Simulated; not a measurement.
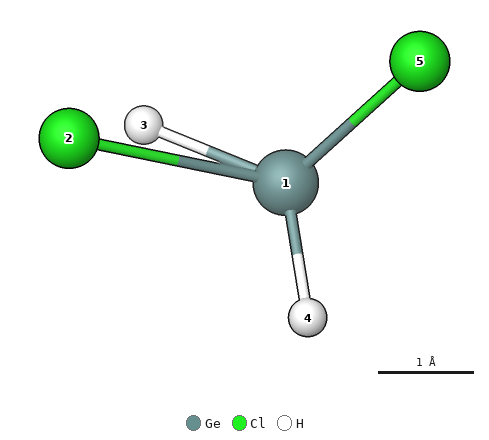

*The structure as given in the input (ball-and-stick view, seen on its broad side; atoms are numbered from 1 in the order of the input). Sticks mark near contacts.*

Run report: GeH₂Cl₂, molecular dynamics (part 1 of 5)

System: GeH₂Cl₂.
Method: RKS PBE-D4/def2-SVP.

It belongs to a series of runs on one base structure; here: dynamics from the highest image of the converged band. Figures and captions count atoms from 1; the log counts them from 0 in places.

## Input file
```yaml
crystal:
  periodic: [false, false, false]
  atoms:
    - { symbol: Ge, position_ang: [0.235633, 0.035761, -0.461261] }
    - { symbol: Cl, position_ang: [1.195025, 0.018556, 1.914479] }
    - { symbol: H, position_ang: [1.699821, -0.065396, 0.320138] }
    - { symbol: H, position_ang: [-0.790921, 1.206243, -0.25354] }
    - { symbol: Cl, position_ang: [-1.024056, -1.741865, -0.589016] }
basis:
  gaussian: { orbitals: def2-SVP }
hamiltonian:
  xc: pbe
  dispersion: d4
md:
  timestep: 0.5
  n_steps: 200
  ensemble: nve
  temperature: 100.0
  initial_velocities: maxwell_boltzmann
  seed: 2849
```

Hardware: 1 thread of Arm Neoverse N1, 54 GiB of memory available, shared host.

Launch command:
```bash
dft run input.yaml --threads 1 --pin off --max-ram 2048MiB --backend cpu --events-out ev --progress --plain --runs-dir out
```

## Log
```
Engine: dft, aarch64-unknown-linux-gnu
Functional definition: PBE
  parameter kappa = 0.804
  parameter beta = 0.06672455060314922
  exchange = pbe_x(kappa = kappa, mu = beta*pi^2/3)
  correlation = pbe_c(beta = beta)
857 factors; their error is unknown
mean field evaluation 1: about -81561.4535 eV, gradient 2.3e1 eV
mean field evaluation 2: about -81558.3019 eV, gradient 4.2e1 eV
mean field evaluation 4: about -81562.3665 eV, gradient 2.8e0 eV
mean field evaluation 8: about -81562.3369 eV, gradient 8.6e-2 eV
mean field -81562.33695185 eV, -2997.3605980429 hartree, gradient 6.1e-5 eV, S^2 0.000000; 0 other end points of the search recorded, 0 dependent functions left out
the calculation of the forces begins
reference -81562.33697895 eV, -2997.3605990386 hartree; 34, 34 occupied and 44, 44 virtual orbitals, 857 factors
md step     0: t =     0.00 fs  T =   100.0 K  F+E_penalty+E_count = -81562.45521866 eV  E_kin = 0.038778 eV  conserved = -81562.41644066 eV  (25 SCF iters)
these checks for a lower state are left out or cut short: starts, cluster_reference, orbital_swaps, neighbouring_geometries, increment
857 factors; their error is unknown
mean field evaluation 16: about -81562.3925 eV, gradient 3.7e-1 eV
mean field -81562.33636895 eV, -2997.3605766216 hartree, gradient 2.2e-5 eV, S^2 0.000000; 0 other end points of the search recorded, 0 dependent functions left out
the calculation of the forces begins
reference -81562.33639607 eV, -2997.3605776183 hartree; 34, 34 occupied and 44, 44 virtual orbitals, 857 factors
md step     1: t =     0.50 fs  T =    99.0 K  F+E_penalty+E_count = -81562.45482376 eV  E_kin = 0.038388 eV  conserved = -81562.41643612 eV  (29 SCF iters)
[... from here on the SCF iterations and repeated set-up lines of each step are left out, up to the last step ...]
md step     2: t =     1.00 fs  T =    96.1 K  F+E_penalty+E_count = -81562.45369224 eV  E_kin = 0.037265 eV  conserved = -81562.41642751 eV  (29 SCF iters)
md step     3: t =     1.50 fs  T =    91.6 K  F+E_penalty+E_count = -81562.45195304 eV  E_kin = 0.035537 eV  conserved = -81562.41641583 eV  (29 SCF iters)
md step     4: t =     2.00 fs  T =    86.1 K  F+E_penalty+E_count = -81562.44978541 eV  E_kin = 0.033383 eV  conserved = -81562.41640227 eV  (29 SCF iters)
md step     5: t =     2.50 fs  T =    80.0 K  F+E_penalty+E_count = -81562.44739953 eV  E_kin = 0.031011 eV  conserved = -81562.41638817 eV  (28 SCF iters)
md step     6: t =     3.00 fs  T =    73.9 K  F+E_penalty+E_count = -81562.44501596 eV  E_kin = 0.028641 eV  conserved = -81562.41637494 eV  (29 SCF iters)
md step     7: t =     3.50 fs  T =    68.3 K  F+E_penalty+E_count = -81562.44284520 eV  E_kin = 0.026482 eV  conserved = -81562.41636336 eV  (29 SCF iters)
md step     8: t =     4.00 fs  T =    63.7 K  F+E_penalty+E_count = -81562.44107102 eV  E_kin = 0.024717 eV  conserved = -81562.41635434 eV  (29 SCF iters)
md step     9: t =     4.50 fs  T =    60.6 K  F+E_penalty+E_count = -81562.43983621 eV  E_kin = 0.023487 eV  conserved = -81562.41634872 eV  (29 SCF iters)
md step    10: t =     5.00 fs  T =    59.0 K  F+E_penalty+E_count = -81562.43923200 eV  E_kin = 0.022886 eV  conserved = -81562.41634649 eV  (27 SCF iters)
md step    11: t =     5.50 fs  T =    59.2 K  F+E_penalty+E_count = -81562.43929400 eV  E_kin = 0.022946 eV  conserved = -81562.41634783 eV  (28 SCF iters)
md step    12: t =     6.00 fs  T =    61.0 K  F+E_penalty+E_count = -81562.44000130 eV  E_kin = 0.023649 eV  conserved = -81562.41635247 eV  (28 SCF iters)
md step    13: t =     6.50 fs  T =    64.3 K  F+E_penalty+E_count = -81562.44128099 eV  E_kin = 0.024921 eV  conserved = -81562.41635987 eV  (28 SCF iters)
md step    14: t =     7.00 fs  T =    68.7 K  F+E_penalty+E_count = -81562.44301702 eV  E_kin = 0.026648 eV  conserved = -81562.41636943 eV  (27 SCF iters)
md step    15: t =     7.50 fs  T =    74.0 K  F+E_penalty+E_count = -81562.44506206 eV  E_kin = 0.028682 eV  conserved = -81562.41637996 eV  (28 SCF iters)
md step    16: t =     8.00 fs  T =    79.6 K  F+E_penalty+E_count = -81562.44725310 eV  E_kin = 0.030863 eV  conserved = -81562.41639052 eV  (27 SCF iters)
md step    17: t =     8.50 fs  T =    85.2 K  F+E_penalty+E_count = -81562.44942747 eV  E_kin = 0.033027 eV  conserved = -81562.41640008 eV  (25 SCF iters)
md step    18: t =     9.00 fs  T =    90.3 K  F+E_penalty+E_count = -81562.45143937 eV  E_kin = 0.035032 eV  conserved = -81562.41640786 eV  (27 SCF iters)
md step    19: t =     9.50 fs  T =    94.8 K  F+E_penalty+E_count = -81562.45317391 eV  E_kin = 0.036761 eV  conserved = -81562.41641312 eV  (27 SCF iters)
md step    20: t =    10.00 fs  T =    98.4 K  F+E_penalty+E_count = -81562.45455827 eV  E_kin = 0.038143 eV  conserved = -81562.41641549 eV  (28 SCF iters)
md step    21: t =    10.50 fs  T =   101.0 K  F+E_penalty+E_count = -81562.45556753 eV  E_kin = 0.039153 eV  conserved = -81562.41641497 eV  (27 SCF iters)
md step    22: t =    11.00 fs  T =   102.7 K  F+E_penalty+E_count = -81562.45622472 eV  E_kin = 0.039813 eV  conserved = -81562.41641194 eV  (27 SCF iters)
md step    23: t =    11.50 fs  T =   103.6 K  F+E_penalty+E_count = -81562.45659508 eV  E_kin = 0.040188 eV  conserved = -81562.41640722 eV  (27 SCF iters)
md step    24: t =    12.00 fs  T =   104.1 K  F+E_penalty+E_count = -81562.45677475 eV  E_kin = 0.040373 eV  conserved = -81562.41640141 eV  (27 SCF iters)
md step    25: t =    12.50 fs  T =   104.4 K  F+E_penalty+E_count = -81562.45687788 eV  E_kin = 0.040482 eV  conserved = -81562.41639553 eV  (26 SCF iters)
md step    26: t =    13.00 fs  T =   104.8 K  F+E_penalty+E_count = -81562.45702189 eV  E_kin = 0.040632 eV  conserved = -81562.41639028 eV  (24 SCF iters)
md step    27: t =    13.50 fs  T =   105.5 K  F+E_penalty+E_count = -81562.45731598 eV  E_kin = 0.040930 eV  conserved = -81562.41638615 eV  (24 SCF iters)
md step    28: t =    14.00 fs  T =   106.9 K  F+E_penalty+E_count = -81562.45785362 eV  E_kin = 0.041471 eV  conserved = -81562.41638310 eV  (24 SCF iters)
md step    29: t =    14.50 fs  T =   109.2 K  F+E_penalty+E_count = -81562.45871115 eV  E_kin = 0.042330 eV  conserved = -81562.41638089 eV  (25 SCF iters)
md step    30: t =    15.00 fs  T =   112.4 K  F+E_penalty+E_count = -81562.45995134 eV  E_kin = 0.043572 eV  conserved = -81562.41637928 eV  (24 SCF iters)
md step    31: t =    15.50 fs  T =   116.7 K  F+E_penalty+E_count = -81562.46162908 eV  E_kin = 0.045252 eV  conserved = -81562.41637717 eV  (26 SCF iters)
md step    32: t =    16.00 fs  T =   122.3 K  F+E_penalty+E_count = -81562.46380021 eV  E_kin = 0.047426 eV  conserved = -81562.41637450 eV  (26 SCF iters)
md step    33: t =    16.50 fs  T =   129.3 K  F+E_penalty+E_count = -81562.46652476 eV  E_kin = 0.050153 eV  conserved = -81562.41637127 eV  (26 SCF iters)
md step    34: t =    17.00 fs  T =   138.0 K  F+E_penalty+E_count = -81562.46986618 eV  E_kin = 0.053498 eV  conserved = -81562.41636797 eV  (26 SCF iters)
md step    35: t =    17.50 fs  T =   148.3 K  F+E_penalty+E_count = -81562.47388369 eV  E_kin = 0.057518 eV  conserved = -81562.41636539 eV  (25 SCF iters)
md step    36: t =    18.00 fs  T =   160.5 K  F+E_penalty+E_count = -81562.47861947 eV  E_kin = 0.062255 eV  conserved = -81562.41636476 eV  (26 SCF iters)
md step    37: t =    18.50 fs  T =   174.6 K  F+E_penalty+E_count = -81562.48408303 eV  E_kin = 0.067715 eV  conserved = -81562.41636760 eV  (26 SCF iters)
md step    38: t =    19.00 fs  T =   190.5 K  F+E_penalty+E_count = -81562.49023506 eV  E_kin = 0.073862 eV  conserved = -81562.41637309 eV  (26 SCF iters)
md step    39: t =    19.50 fs  T =   207.9 K  F+E_penalty+E_count = -81562.49698378 eV  E_kin = 0.080602 eV  conserved = -81562.41638190 eV  (26 SCF iters)
md step    40: t =    20.00 fs  T =   226.4 K  F+E_penalty+E_count = -81562.50418391 eV  E_kin = 0.087791 eV  conserved = -81562.41639326 eV  (26 SCF iters)
md step    41: t =    20.50 fs  T =   245.6 K  F+E_penalty+E_count = -81562.51164966 eV  E_kin = 0.095244 eV  conserved = -81562.41640555 eV  (26 SCF iters)
md step    42: t =    21.00 fs  T =   265.0 K  F+E_penalty+E_count = -81562.51917718 eV  E_kin = 0.102759 eV  conserved = -81562.41641771 eV  (26 SCF iters)
md step    43: t =    21.50 fs  T =   284.0 K  F+E_penalty+E_count = -81562.52656905 eV  E_kin = 0.110141 eV  conserved = -81562.41642773 eV  (26 SCF iters)
md step    44: t =    22.00 fs  T =   302.3 K  F+E_penalty+E_count = -81562.53366182 eV  E_kin = 0.117228 eV  conserved = -81562.41643410 eV  (25 SCF iters)
md step    45: t =    22.50 fs  T =   319.5 K  F+E_penalty+E_count = -81562.54034761 eV  E_kin = 0.123912 eV  conserved = -81562.41643601 eV  (26 SCF iters)
md step    46: t =    23.00 fs  T =   335.6 K  F+E_penalty+E_count = -81562.54658757 eV  E_kin = 0.130154 eV  conserved = -81562.41643339 eV  (26 SCF iters)
md step    47: t =    23.50 fs  T =   350.7 K  F+E_penalty+E_count = -81562.55241554 eV  E_kin = 0.135989 eV  conserved = -81562.41642647 eV  (25 SCF iters)
md step    48: t =    24.00 fs  T =   364.9 K  F+E_penalty+E_count = -81562.55793296 eV  E_kin = 0.141517 eV  conserved = -81562.41641608 eV  (25 SCF iters)
md step    49: t =    24.50 fs  T =   378.8 K  F+E_penalty+E_count = -81562.56329555 eV  E_kin = 0.146892 eV  conserved = -81562.41640346 eV  (26 SCF iters)
md step    50: t =    25.00 fs  T =   392.8 K  F+E_penalty+E_count = -81562.56869379 eV  E_kin = 0.152304 eV  conserved = -81562.41639010 eV  (26 SCF iters)
md step    51: t =    25.50 fs  T =   407.3 K  F+E_penalty+E_count = -81562.57432964 eV  E_kin = 0.157952 eV  conserved = -81562.41637761 eV  (25 SCF iters)
md step    52: t =    26.00 fs  T =   423.0 K  F+E_penalty+E_count = -81562.58039093 eV  E_kin = 0.164023 eV  conserved = -81562.41636767 eV  (25 SCF iters)
md step    53: t =    26.50 fs  T =   440.1 K  F+E_penalty+E_count = -81562.58702485 eV  E_kin = 0.170663 eV  conserved = -81562.41636214 eV  (24 SCF iters)
md step    54: t =    27.00 fs  T =   458.9 K  F+E_penalty+E_count = -81562.59431061 eV  E_kin = 0.177949 eV  conserved = -81562.41636144 eV  (24 SCF iters, 3 dispersion substeps)
md step    55: t =    27.50 fs  T =   479.3 K  F+E_penalty+E_count = -81562.60223734 eV  E_kin = 0.185869 eV  conserved = -81562.41636842 eV  (24 SCF iters, 3 dispersion substeps)
md step    56: t =    28.00 fs  T =   501.1 K  F+E_penalty+E_count = -81562.61068092 eV  E_kin = 0.194298 eV  conserved = -81562.41638316 eV  (25 SCF iters, 3 dispersion substeps)
md step    57: t =    28.50 fs  T =   523.5 K  F+E_penalty+E_count = -81562.61939765 eV  E_kin = 0.202992 eV  conserved = -81562.41640577 eV  (24 SCF iters, 3 dispersion substeps)
md step    58: t =    29.00 fs  T =   545.7 K  F+E_penalty+E_count = -81562.62803141 eV  E_kin = 0.211597 eV  conserved = -81562.41643423 eV  (25 SCF iters, 3 dispersion substeps)
md step    59: t =    29.50 fs  T =   566.5 K  F+E_penalty+E_count = -81562.63614994 eV  E_kin = 0.219686 eV  conserved = -81562.41646427 eV  (24 SCF iters, 3 dispersion substeps)
md step    60: t =    30.00 fs  T =   584.9 K  F+E_penalty+E_count = -81562.64331480 eV  E_kin = 0.226826 eV  conserved = -81562.41648919 eV  (24 SCF iters, 3 dispersion substeps)
md step    61: t =    30.50 fs  T =   600.0 K  F+E_penalty+E_count = -81562.64918530 eV  E_kin = 0.232684 eV  conserved = -81562.41650118 eV  (24 SCF iters, 3 dispersion substeps)
md step    62: t =    31.00 fs  T =   611.5 K  F+E_penalty+E_count = -81562.65363846 eV  E_kin = 0.237146 eV  conserved = -81562.41649262 eV  (24 SCF iters, 3 dispersion substeps)
md step    63: t =    31.50 fs  T =   620.0 K  F+E_penalty+E_count = -81562.65687240 eV  E_kin = 0.240412 eV  conserved = -81562.41646075 eV  (24 SCF iters, 3 dispersion substeps)
md step    64: t =    32.00 fs  T =   626.7 K  F+E_penalty+E_count = -81562.65943796 eV  E_kin = 0.243027 eV  conserved = -81562.41641079 eV  (24 SCF iters, 3 dispersion substeps)
md step    65: t =    32.50 fs  T =   633.9 K  F+E_penalty+E_count = -81562.66215181 eV  E_kin = 0.245796 eV  conserved = -81562.41635558 eV  (24 SCF iters, 3 dispersion substeps)
md step    66: t =    33.00 fs  T =   643.6 K  F+E_penalty+E_count = -81562.66588516 eV  E_kin = 0.249570 eV  conserved = -81562.41631529 eV  (24 SCF iters, 3 dispersion substeps)
md step    67: t =    33.50 fs  T =   657.5 K  F+E_penalty+E_count = -81562.67126917 eV  E_kin = 0.254962 eV  conserved = -81562.41630692 eV  (23 SCF iters, 3 dispersion substeps)
md step    68: t =    34.00 fs  T =   675.9 K  F+E_penalty+E_count = -81562.67843742 eV  E_kin = 0.262099 eV  conserved = -81562.41633797 eV  (23 SCF iters, 3 dispersion substeps)
md step    69: t =    34.50 fs  T =   697.6 K  F+E_penalty+E_count = -81562.68691858 eV  E_kin = 0.270516 eV  conserved = -81562.41640212 eV  (23 SCF iters, 3 dispersion substeps)
md step    70: t =    35.00 fs  T =   720.2 K  F+E_penalty+E_count = -81562.69574312 eV  E_kin = 0.279264 eV  conserved = -81562.41647942 eV  (24 SCF iters, 3 dispersion substeps)
md step    71: t =    35.50 fs  T =   740.6 K  F+E_penalty+E_count = -81562.70373718 eV  E_kin = 0.287190 eV  conserved = -81562.41654704 eV  (24 SCF iters, 3 dispersion substeps)
md step    72: t =    36.00 fs  T =   756.3 K  F+E_penalty+E_count = -81562.70987917 eV  E_kin = 0.293293 eV  conserved = -81562.41658582 eV  (24 SCF iters, 3 dispersion substeps)
md step    73: t =    36.50 fs  T =   765.9 K  F+E_penalty+E_count = -81562.71359527 eV  E_kin = 0.297008 eV  conserved = -81562.41658720 eV  (24 SCF iters, 3 dispersion substeps)
md step    74: t =    37.00 fs  T =   769.4 K  F+E_penalty+E_count = -81562.71489966 eV  E_kin = 0.298347 eV  conserved = -81562.41655283 eV  (24 SCF iters, 3 dispersion substeps)
md step    75: t =    37.50 fs  T =   768.2 K  F+E_penalty+E_count = -81562.71436771 eV  E_kin = 0.297875 eV  conserved = -81562.41649314 eV  (24 SCF iters, 3 dispersion substeps)
md step    76: t =    38.00 fs  T =   764.7 K  F+E_penalty+E_count = -81562.71297593 eV  E_kin = 0.296554 eV  conserved = -81562.41642235 eV  (24 SCF iters, 3 dispersion substeps)
md step    77: t =    38.50 fs  T =   762.1 K  F+E_penalty+E_count = -81562.71187561 eV  E_kin = 0.295520 eV  conserved = -81562.41635552 eV  (24 SCF iters, 3 dispersion substeps)
md step    78: t =    39.00 fs  T =   762.9 K  F+E_penalty+E_count = -81562.71215523 eV  E_kin = 0.295850 eV  conserved = -81562.41630532 eV  (24 SCF iters, 3 dispersion substeps)
md step    79: t =    39.50 fs  T =   769.4 K  F+E_penalty+E_count = -81562.71463537 eV  E_kin = 0.298355 eV  conserved = -81562.41628075 eV  (25 SCF iters, 3 dispersion substeps)
md step    80: t =    40.00 fs  T =   782.5 K  F+E_penalty+E_count = -81562.71972006 eV  E_kin = 0.303433 eV  conserved = -81562.41628666 eV  (24 SCF iters, 3 dispersion substeps)
md step    81: t =    40.50 fs  T =   802.0 K  F+E_penalty+E_count = -81562.72731834 eV  E_kin = 0.310995 eV  conserved = -81562.41632294 eV  (24 SCF iters, 3 dispersion substeps)
md step    82: t =    41.00 fs  T =   826.4 K  F+E_penalty+E_count = -81562.73684710 eV  E_kin = 0.320463 eV  conserved = -81562.41638394 eV  (24 SCF iters, 3 dispersion substeps)
md step    83: t =    41.50 fs  T =   853.2 K  F+E_penalty+E_count = -81562.74732388 eV  E_kin = 0.330865 eV  conserved = -81562.41645844 eV  (24 SCF iters, 3 dispersion substeps)
md step    84: t =    42.00 fs  T =   879.4 K  F+E_penalty+E_count = -81562.75755054 eV  E_kin = 0.341021 eV  conserved = -81562.41652954 eV  (24 SCF iters, 3 dispersion substeps)
md step    85: t =    42.50 fs  T =   902.1 K  F+E_penalty+E_count = -81562.76637682 eV  E_kin = 0.349798 eV  conserved = -81562.41657835 eV  (24 SCF iters, 3 dispersion substeps)
md step    86: t =    43.00 fs  T =   919.1 K  F+E_penalty+E_count = -81562.77299616 eV  E_kin = 0.356408 eV  conserved = -81562.41658863 eV  (24 SCF iters, 3 dispersion substeps)
md step    87: t =    43.50 fs  T =   930.0 K  F+E_penalty+E_count = -81562.77719609 eV  E_kin = 0.360643 eV  conserved = -81562.41655322 eV  (24 SCF iters, 3 dispersion substeps)
md step    88: t =    44.00 fs  T =   936.1 K  F+E_penalty+E_count = -81562.77946214 eV  E_kin = 0.362982 eV  conserved = -81562.41648047 eV  (24 SCF iters, 3 dispersion substeps)
md step    89: t =    44.50 fs  T =   939.9 K  F+E_penalty+E_count = -81562.78084956 eV  E_kin = 0.364455 eV  conserved = -81562.41639443 eV  (24 SCF iters, 3 dispersion substeps)
md step    90: t =    45.00 fs  T =   944.6 K  F+E_penalty+E_count = -81562.78261930 eV  E_kin = 0.366291 eV  conserved = -81562.41632786 eV  (24 SCF iters, 3 dispersion substeps)
md step    91: t =    45.50 fs  T =   952.7 K  F+E_penalty+E_count = -81562.78574883 eV  E_kin = 0.369441 eV  conserved = -81562.41630779 eV  (24 SCF iters, 3 dispersion substeps)
md step    92: t =    46.00 fs  T =   964.9 K  F+E_penalty+E_count = -81562.79052758 eV  E_kin = 0.374183 eV  conserved = -81562.41634424 eV  (24 SCF iters, 3 dispersion substeps)
md step    93: t =    46.50 fs  T =   979.9 K  F+E_penalty+E_count = -81562.79642438 eV  E_kin = 0.380002 eV  conserved = -81562.41642252 eV  (24 SCF iters, 3 dispersion substeps)
md step    94: t =    47.00 fs  T =   994.9 K  F+E_penalty+E_count = -81562.80230333 eV  E_kin = 0.385791 eV  conserved = -81562.41651247 eV  (24 SCF iters, 3 dispersion substeps)
md step    95: t =    47.50 fs  T =  1006.5 K  F+E_penalty+E_count = -81562.80687374 eV  E_kin = 0.390291 eV  conserved = -81562.41658228 eV  (24 SCF iters, 3 dispersion substeps)
md step    96: t =    48.00 fs  T =  1012.3 K  F+E_penalty+E_count = -81562.80916616 eV  E_kin = 0.392555 eV  conserved = -81562.41661155 eV  (24 SCF iters, 3 dispersion substeps)
md step    97: t =    48.50 fs  T =  1011.5 K  F+E_penalty+E_count = -81562.80884208 eV  E_kin = 0.392246 eV  conserved = -81562.41659609 eV  (24 SCF iters, 3 dispersion substeps)
md step    98: t =    49.00 fs  T =  1005.0 K  F+E_penalty+E_count = -81562.80625768 eV  E_kin = 0.389712 eV  conserved = -81562.41654565 eV  (24 SCF iters, 3 dispersion substeps)
md step    99: t =    49.50 fs  T =   995.0 K  F+E_penalty+E_count = -81562.80231356 eV  E_kin = 0.385836 eV  conserved = -81562.41647742 eV  (24 SCF iters, 3 dispersion substeps)
md step   100: t =    50.00 fs  T =   984.5 K  F+E_penalty+E_count = -81562.79818474 eV  E_kin = 0.381775 eV  conserved = -81562.41640927 eV  (25 SCF iters, 3 dispersion substeps)
md step   101: t =    50.50 fs  T =   976.5 K  F+E_penalty+E_count = -81562.79502975 eV  E_kin = 0.378673 eV  conserved = -81562.41635689 eV  (24 SCF iters, 3 dispersion substeps)
md step   102: t =    51.00 fs  T =   973.3 K  F+E_penalty+E_count = -81562.79374218 eV  E_kin = 0.377412 eV  conserved = -81562.41632998 eV  (24 SCF iters, 3 dispersion substeps)
md step   103: t =    51.50 fs  T =   975.9 K  F+E_penalty+E_count = -81562.79478488 eV  E_kin = 0.378452 eV  conserved = -81562.41633319 eV  (24 SCF iters, 3 dispersion substeps)
md step   104: t =    52.00 fs  T =   984.4 K  F+E_penalty+E_count = -81562.79811103 eV  E_kin = 0.381745 eV  conserved = -81562.41636612 eV  (24 SCF iters, 3 dispersion substeps)
md step   105: t =    52.50 fs  T =   997.3 K  F+E_penalty+E_count = -81562.80317178 eV  E_kin = 0.386748 eV  conserved = -81562.41642371 eV  (24 SCF iters, 3 dispersion substeps)
md step   106: t =    53.00 fs  T =  1012.2 K  F+E_penalty+E_count = -81562.80900396 eV  E_kin = 0.392509 eV  conserved = -81562.41649469 eV  (24 SCF iters, 3 dispersion substeps)
md step   107: t =    53.50 fs  T =  1025.9 K  F+E_penalty+E_count = -81562.81440047 eV  E_kin = 0.397835 eV  conserved = -81562.41656542 eV  (24 SCF iters, 3 dispersion substeps)
md step   108: t =    54.00 fs  T =  1035.4 K  F+E_penalty+E_count = -81562.81814203 eV  E_kin = 0.401524 eV  conserved = -81562.41661827 eV  (24 SCF iters, 3 dispersion substeps)
md step   109: t =    54.50 fs  T =  1038.3 K  F+E_penalty+E_count = -81562.81927497 eV  E_kin = 0.402638 eV  conserved = -81562.41663712 eV  (24 SCF iters, 3 dispersion substeps)
```

The PBE-D4/def2-SVP dynamics run behind this (5 atoms in its input) took 9.2 min of wall time on one thread of Arm Neoverse N1. The machine was shared, and the program was a development build.
